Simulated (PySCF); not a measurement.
Run report: Sc, atomic calculation

- system: Sc, configuration 1s2 2s2 2p6 3s2 3p6 4s2 5s1, multiplicity 2.
- method: unrestricted PBE, def2-QZVPPD, non-relativistic, point nucleus (PySCF)

**Log (extracts)**
```
damping factor = 0
level_shift factor = 0
DIIS = <class 'pyscf.scf.diis.CDIIS'>
diis_start_cycle = 1
diis_space = 10
diis_damp = 0
SCF conv_tol = 1e-09
SCF conv_tol_grad = None
number electrons alpha = 11  beta = 10
XC functionals = PBE
    J. P. Perdew, K. Burke, and M. Ernzerhof.,  Phys. Rev. Lett. 77, 3865 (1996)
    J. P. Perdew, K. Burke, and M. Ernzerhof.,  Phys. Rev. Lett. 78, 1396 (1997)
    J. P. Perdew, K. Burke, and M. Ernzerhof.,  Phys. Rev. Lett. 77, 3865 (1996)
    J. P. Perdew, K. Burke, and M. Ernzerhof.,  Phys. Rev. Lett. 78, 1396 (1997)
cycle= 1 E= -760.148379347771  delta_E= -0.00619  |g|= 0.0195  |ddm|= 1.52
cycle= 2 E= -760.148431313047  delta_E= -5.2e-05  |g|= 0.00471  |ddm|= 0.171
cycle= 3 E= -760.14843942715  delta_E= -8.11e-06  |g|= 0.00164  |ddm|= 0.0684
cycle= 4 E= -760.148440212176  delta_E= -7.85e-07  |g|= 9.71e-06  |ddm|= 0.00959
cycle= 5 E= -760.148440212265  delta_E= -8.86e-11  |g|= 7.51e-07  |ddm|= 0.000638
converged SCF energy = -760.148440212265  <S^2> = 0.7501259  2S+1 = 2.0001259
```

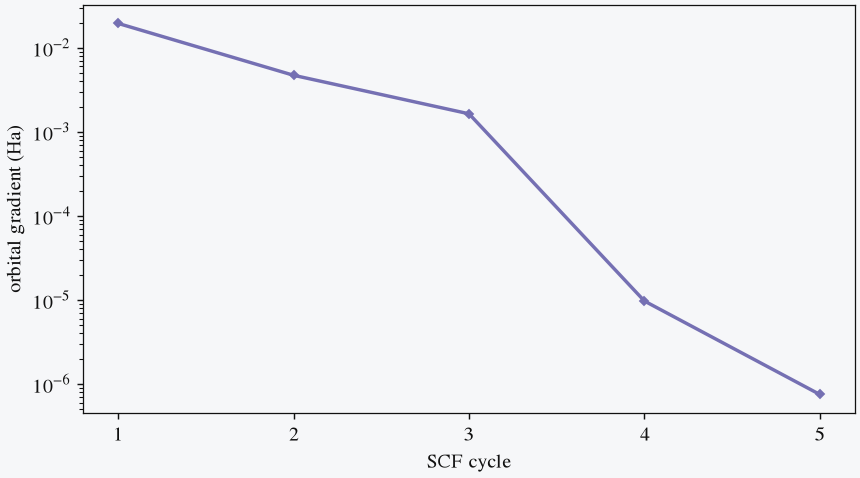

**Figure 1.** Convergence: orbital gradient against the SCF cycle. The residual falls at every step. It goes from 0.019 to 7.5×10⁻⁷ in 5 steps.

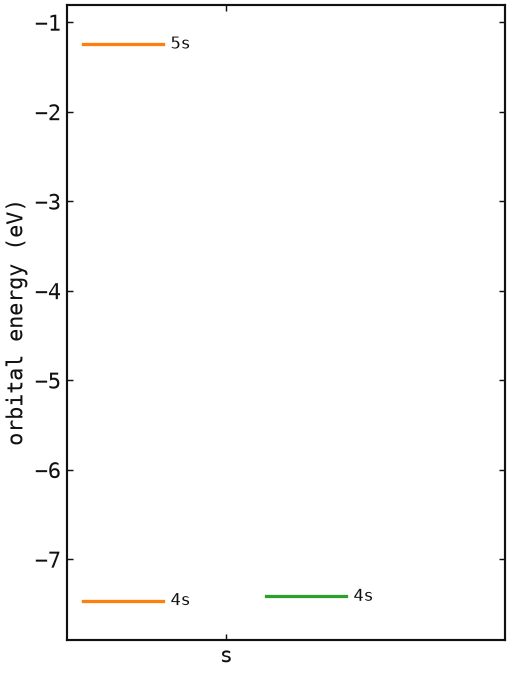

**Figure 2.** Orbital energies of the mean field, from the top down to −7.46 eV, by angular momentum, α spin at the left of each column and β at the right; ×n counts the orbitals under one label. Empty levels that the record names by l alone aren't drawn. The highest filled orbital is 5s α at −1.24 eV, the lowest empty one d α at −10.5 eV.

**Input**
```python
from pyscf import gto, scf, dft, mp, cc
import basis_set_exchange as bse
mol = gto.M(atom="Sc 0 0 0", charge=0, spin=1, symmetry="D2h",
            basis=gto.basis.parse(bse.get_basis("def2-QZVPPD", elements=["Sc"], fmt="nwchem", header=False)))
mf = dft.UKS(mol, xc="PBE")
mf.irrep_nelec = {'Ag': (5, 4), 'B1u': (2, 2), 'B2u': (2, 2), 'B3u': (2, 2)}
mf.kernel()
```

The script is an equivalent of what the driver set up; the driver started from orbitals of its own, so the log can be shorter than this script's would be, and it computed the properties (radii, ⟨L²⟩, response) afterwards. It held the occupations shell by shell, which the script's counts by irreducible representation don't always enforce.

Launched within a batch (the task file carries these settings):
```bash
OMP_NUM_THREADS=1 python <driver script> TASK.json OUT
```

**Results in brief**

- outcome: converged
- total energy: −760.148440 hartree
- kinetic energy: 758.606996 hartree
- ⟨S²⟩: 0.750
- SCF iterations: 5
- hardware: 1 CPU thread, shared host
- CPU time: 0.76 s (integrals apart)

**Remarks**

The driver held the occupations shell by shell, and empty d and p levels lie below the filled 5s. The script shown fixes the counts by irreducible representation only, so by itself it can fall to another configuration. This is not the ground configuration of the species.
